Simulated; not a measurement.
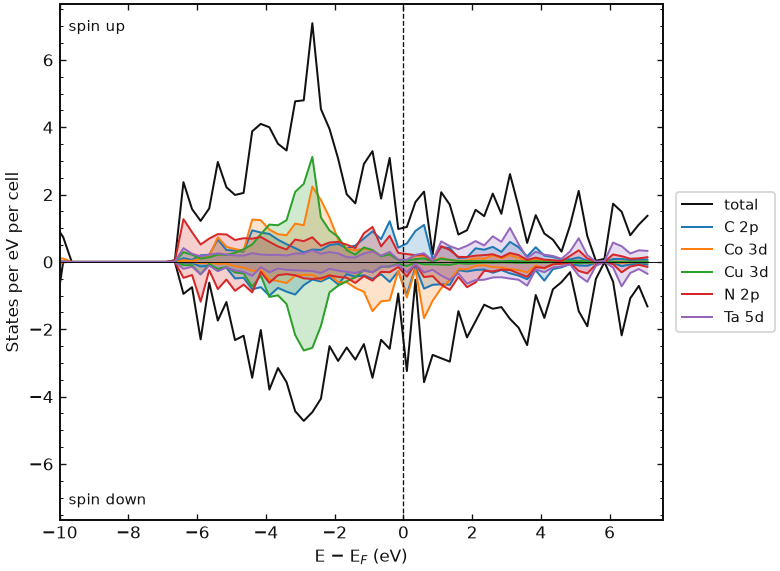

Density of states. Energies are counted from the Fermi level. The partial curves are projected on Löwdin-orthogonalised atomic shells. Spin-down states are drawn negative.

Calculation on Li2TaCoCuC2N2 (interface cell), 9 atoms in the cell.

DFT with r2SCAN, PAW plane waves, spin-polarised, 4×6×3 k mesh, 500 eV cutoff, Fermi-Dirac smearing of 0.1 eV.

Metal or insulator, and how many states lie at the Fermi level?

Answer. It is a metal. The density of states at the Fermi level is about 3.1 per eV and cell (mean within 0.25 eV), or 0.34 per atom.

What carries the states at the Fermi level?

Answer. By projected weight, the states within 0.3 eV of the Fermi level are C 2p (35 %), Co 3d (25 %) and N 2p (20 %).

How spin-polarised are the states at the Fermi level?

Answer. At the Fermi level spin up gives about 1 and spin down about 2.1 states per eV, a polarisation (up − down)/(up + down) of about −0.3.

The atoms aren't at rest in this cell (largest force 5.2 eV/Å), so the relaxed material can differ. Spin-orbit coupling is left out, which matters for Ta.

Cost: the run behind this (9 atoms in its input) took 34 s (wall time) on 2 threads (processor not recorded). The program was a development build.
